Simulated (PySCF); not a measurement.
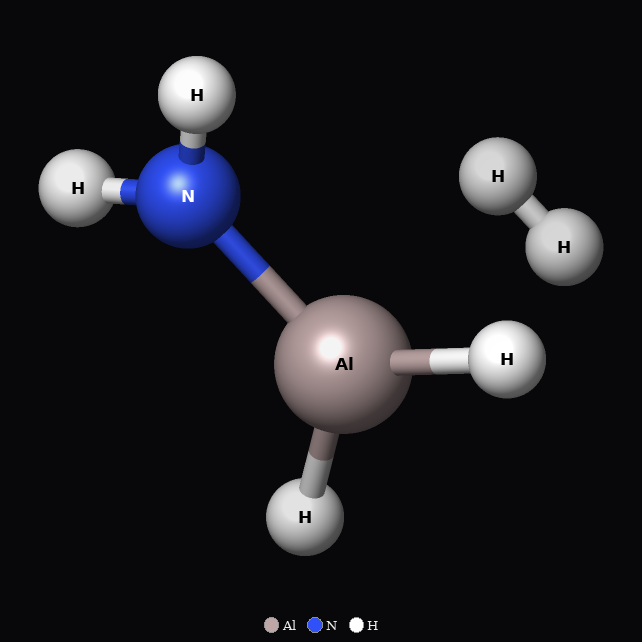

Figure made from data computed with PySCF.

A ball-and-stick model of a molecule. Every bond is drawn as one stick, whatever its order.

Describe the molecule.

Formula AlH₆N. Judged by distances it falls into 2 fragments: AlH4N, H2. The point group is Cs. Coordination: 1 Al trigonal planar; 1 N trigonal planar.

The PBE0-D4/def2-TZVP run behind this (8 atoms in its input) needed 1.7 min of wall time on 4 threads of Arm Neoverse V1. The host was shared with other jobs, which can slow a run.
